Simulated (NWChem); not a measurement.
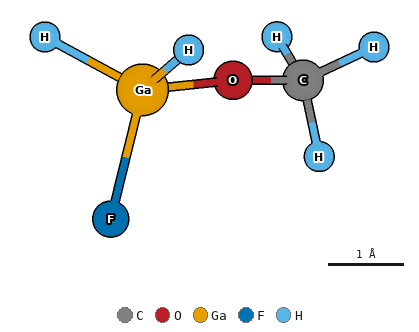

**Figure 1.** The structure as given in the input (ball-and-stick view, seen at a tilt). Sticks mark near contacts. Bond lengths as drawn: C–H 1.10 Å, C–O 1.38 Å, F–Ga 1.80 Å, Ga–H 1.56 Å and Ga–O 1.76 Å.

GW calculation of CH5FGaO (charge −1) (part 1 of 3)

- system: CH5FGaO, charge −1
- method: G0W0 (VSXC)/STO-3G, RKS (NWChem 7.3.0)

The geometry comes from this level: GFN2-xTB.

Input:
```
START calc
TITLE "CH5FGaO VSXC"
memory stack 880 mb heap 220 mb global 1100 mb
charge -1

GEOMETRY units angstroms noautosym nocenter noautoz
   C      0.569410     1.470270     0.230170
   O      0.001960     0.238460    -0.015630
   Ga    -0.618350    -1.389690    -0.271190
   F      0.431020    -2.594870     0.566350
   H      0.845600     1.976540    -0.708560
   H     -0.129490     2.131100     0.767690
   H      1.480440     1.382940     0.841480
   H     -2.029000    -1.492620     0.382270
   H     -0.551590    -1.722120    -1.792570
END

BASIS cartesian
   * library STO-3G
END

BASIS "ri basis" spherical bse
   * library def2-universal-JKFIT
END

DFT
   xc vs98
   grid xfine
   direct
   maxiter 100
   mulliken
END

GW
   method analytic
   states alpha occ 3 vir 3
END

TASK dft gw
```

Launch command:
```bash
nwchem calc.nw > calc.out
```

Log:
```
Northwest Computational Chemistry Package (NWChem) 7.3.0
             --------------------------------------------------------

           Job information
           ---------------

    nwchem branch   = 7.3.0
    use scalapack   = T
    input           = calc.nw
    prefix          = calc.
    data base       = ./calc.db
    status          = startup
    nproc           =        1

           Memory information
           ------------------

    heap     =     28835834 doubles =      220.0 Mbytes
    stack    =    115343359 doubles =      880.0 Mbytes
    global   =    144179200 doubles =     1100.0 Mbytes (distinct from heap & stack)
    total    =    288358393 doubles =     2200.0 Mbytes
    verify   = yes
    hardfail = no

           Directory information
           ---------------------

  0 permanent = .
  0 scratch   = .

                                NWChem Input Module
                                -------------------

                                   CH5FGaO VSXC
                                   ------------

 Scaling coordinates for geometry "geometry" by  1.889725989
 (inverse scale =  0.529177249)

                             Geometry "geometry" -> ""
                             -------------------------

 Output coordinates in angstroms (scale by  1.889725989 to convert to a.u.)

  No.       Tag          Charge          X              Y              Z
 ---- ---------------- ---------- -------------- -------------- --------------
    1 C                    6.0000     0.56941000     1.47027000     0.23017000
    2 O                    8.0000     0.00196000     0.23846000    -0.01563000
    3 Ga                  31.0000    -0.61835000    -1.38969000    -0.27119000
    4 F                    9.0000     0.43102000    -2.59487000     0.56635000
    5 H                    1.0000     0.84560000     1.97654000    -0.70856000
    6 H                    1.0000    -0.12949000     2.13110000     0.76769000
    7 H                    1.0000     1.48044000     1.38294000     0.84148000
    8 H                    1.0000    -2.02900000    -1.49262000     0.38227000
    9 H                    1.0000    -0.55159000    -1.72212000    -1.79257000

      Atomic Mass
      -----------

      C                 12.000000
      O                 15.994910
      Ga                68.925700
      F                 18.998400
      H                  1.007825

 Effective nuclear repulsion energy (a.u.)     288.6762146683

            Nuclear Dipole moment (a.u.)
            ----------------------------
        X                 Y               Z
 ---------------- ---------------- ----------------
   -23.1332129700  -100.9663210219    -4.8442180854

            XYZ format geometry
            -------------------
     9
 geometry
 C                     0.56941000     1.47027000     0.23017000
 O                     0.00196000     0.23846000    -0.01563000
 Ga                   -0.61835000    -1.38969000    -0.27119000
 F                     0.43102000    -2.59487000     0.56635000
 H                     0.84560000     1.97654000    -0.70856000
 H                    -0.12949000     2.13110000     0.76769000
 H                     1.48044000     1.38294000     0.84148000
 H                    -2.02900000    -1.49262000     0.38227000
 H                    -0.55159000    -1.72212000    -1.79257000

 ==============================================================================
                                internuclear distances
 ------------------------------------------------------------------------------
       center one      |      center two      | atomic units |  angstroms
 ------------------------------------------------------------------------------
    2 O                |   1 C                |     2.60465  |     1.37832
    3 Ga               |   2 O                |     3.32773  |     1.76096
    4 F                |   3 Ga               |     3.40943  |     1.80419
    5 H                |   1 C                |     2.08196  |     1.10173
    6 H                |   1 C                |     2.08220  |     1.10186
    7 H                |   1 C                |     2.07982  |     1.10059
    8 H                |   3 Ga               |     2.94430  |     1.55806
    9 H                |   3 Ga               |     2.94553  |     1.55871
 ------------------------------------------------------------------------------
                         number of included internuclear distances:          8
 ==============================================================================

 ==============================================================================
                                 internuclear angles
 ------------------------------------------------------------------------------
        center 1       |       center 2       |       center 3       |  degrees
 ------------------------------------------------------------------------------
    2 O                |   1 C                |   5 H                |   111.22
    2 O                |   1 C                |   6 H                |   111.21
    2 O                |   1 C                |   7 H                |   111.65
    5 H                |   1 C                |   6 H                |   107.40
    5 H                |   1 C                |   7 H                |   107.59
    6 H                |   1 C                |   7 H                |   107.56
    1 C                |   2 O                |   3 Ga               |   175.72
    2 O                |   3 Ga               |   4 F                |   110.20
    2 O                |   3 Ga               |   8 H                |   108.61
    2 O                |   3 Ga               |   9 H                |   108.89
    4 F                |   3 Ga               |   8 H                |   106.72
    4 F                |   3 Ga               |   9 H                |   106.60
    8 H                |   3 Ga               |   9 H                |   115.73
 ------------------------------------------------------------------------------
                            number of included internuclear angles:         13
 ==============================================================================

 Summary of "ao basis" -> "" (cartesian)
 ------------------------------------------------------------------------------
       Tag                 Description            Shells   Functions and Types
 ---------------- ------------------------------  ------  ---------------------
 *                           STO-3G                   on all atoms

 Summary of "ri basis" -> "" (spherical)
 ------------------------------------------------------------------------------
       Tag                 Description            Shells   Functions and Types
 ---------------- ------------------------------  ------  ---------------------
 *                    def2-universal-JKFIT            on all atoms

                                 NWChem GW Module
                                 ----------------

                                   CH5FGaO VSXC

                                 NWChem DFT Module
                                 -----------------

                                   CH5FGaO VSXC

                      Basis "ao basis" -> "ao basis" (cartesian)
                      -----
  [basis functions not shown]

 Summary of "ao basis" -> "ao basis" (cartesian)
 ------------------------------------------------------------------------------
       Tag                 Description            Shells   Functions and Types
 ---------------- ------------------------------  ------  ---------------------
 C                           STO-3G                  3        5   2s1p
 O                           STO-3G                  3        5   2s1p
 Ga                          STO-3G                  8       19   4s3p1d
 F                           STO-3G                  3        5   2s1p
 H                           STO-3G                  1        1   1s

 Summary of "ao basis" -> "ao basis" (cartesian)
 ------------------------------------------------------------------------------
       Tag                 Description            Shells   Functions and Types
 ---------------- ------------------------------  ------  ---------------------
 C                           STO-3G                  3        5   2s1p
 O                           STO-3G                  3        5   2s1p
 Ga                          STO-3G                  8       19   4s3p1d
 F                           STO-3G                  3        5   2s1p
 H                           STO-3G                  1        1   1s

  Caching 1-el integrals

            General Information
            -------------------
          SCF calculation type: DFT
          Wavefunction type:  closed shell.
          No. of atoms     :     9
          No. of electrons :    60
           Alpha electrons :    30
            Beta electrons :    30
          Charge           :    -1
          Spin multiplicity:     1
          Use of symmetry is: off; symmetry adaption is: off
          Maximum number of iterations: 100
          This is a Direct SCF calculation.
          AO basis - number of functions:    39
                     number of shells:    22
          Convergence on energy requested:  1.00D-06
          Convergence on density requested:  1.00D-05
          Convergence on gradient requested:  5.00D-04

              XC Information
              --------------
                         VS98 Method XC Functional
                          VS98 Exchange Functional  1.000
                       VS98 Correlation Functional  1.000

             Grid Information
             ----------------
          Grid used for XC integration:  xfine
          Radial quadrature: Mura-Knowles
          Angular quadrature: Lebedev.
          Tag              B.-S. Rad. Rad. Pts. Rad. Cut. Ang. Pts.
          ---              ---------- --------- --------- ---------
          C                   0.70      100          11.0      1454
          O                   0.60      100           8.0      1454
          Ga                  1.30      160          10.0      1454
          F                   0.50      100          12.0      1454
          H                   0.35      100          11.0      1202
          Grid pruning is: on
          Number of quadrature shells:   960
          Spatial weights used:  Erf1

          Convergence Information
          -----------------------
          Convergence aids based upon iterative change in
          total energy or number of iterations.
          Levelshifting, if invoked, occurs when the
          HOMO/LUMO gap drops below (HL_TOL):  1.00D-02
          DIIS, if invoked, will attempt to extrapolate
          using up to (NFOCK): 10 stored Fock matrices.

                    Damping( 0%)  Levelshifting(0.5)       DIIS
                  --------------- ------------------- ---------------
          dE  on:    start            ASAP                start
          dE off:    2 iters        100 iters           100 iters

      Screening Tolerance Information
      -------------------------------
          Density screening/tol_rho:  1.00D-10
          AO Gaussian exp screening on grid/accAOfunc:  14
          CD Gaussian exp screening on grid/accCDfunc:  20
          XC Gaussian exp screening on grid/accXCfunc:  20
          Schwarz screening/accCoul:  1.00D-08

      Superposition of Atomic Density Guess
      -------------------------------------

 Sum of atomic energies:       -2112.02554102

 Renormalizing density from      59.00 to     60

      Non-variational initial energy
      ------------------------------

 Total energy =   -2132.945152
 1-e energy   =   -3608.880171
 2-e energy   =    1187.258804
 HOMO         =       0.770776
 LUMO         =       0.771279

   Time after variat. SCF:      0.1

     ---------------------------------------------
      Total Density - Mulliken Population Analysis
     ---------------------------------------------

    Atom       Charge   Shell Charges
 -----------   ------   -------------------------------------------------------
    1 C    6     5.91   1.99  1.24  2.67
    2 O    8     9.00   2.00  1.92  5.08
    3 Ga  31    28.78   2.00  2.00  6.00  1.53  5.95  1.82  3.38  6.11
    4 F    9     9.88   2.00  1.98  5.90
    5 H    1     1.08   1.08
    6 H    1     1.08   1.08
    7 H    1     1.08   1.08
    8 H    1     1.59   1.59
    9 H    1     1.59   1.59
   Time prior to 1st pass:      0.1

 Grid_pts file          = ./calc.gridpts.0
 Record size in doubles =  12289        No. of grid_pts per rec  =   3070
 Max. records in memory =    501        Max. recs in file   = *********

           Memory utilization after 1st SCF pass:
           Heap Space remaining (MW):        0.00                 585
          Stack Space remaining (MW):      115.34           115342916
```

Time and hardware: the NWChem run behind this (9 atoms in its input) needed 59 s of wall time on one thread of Intel Xeon Platinum 8488C (Sapphire Rapids). The host was shared with other jobs, which can slow a run.
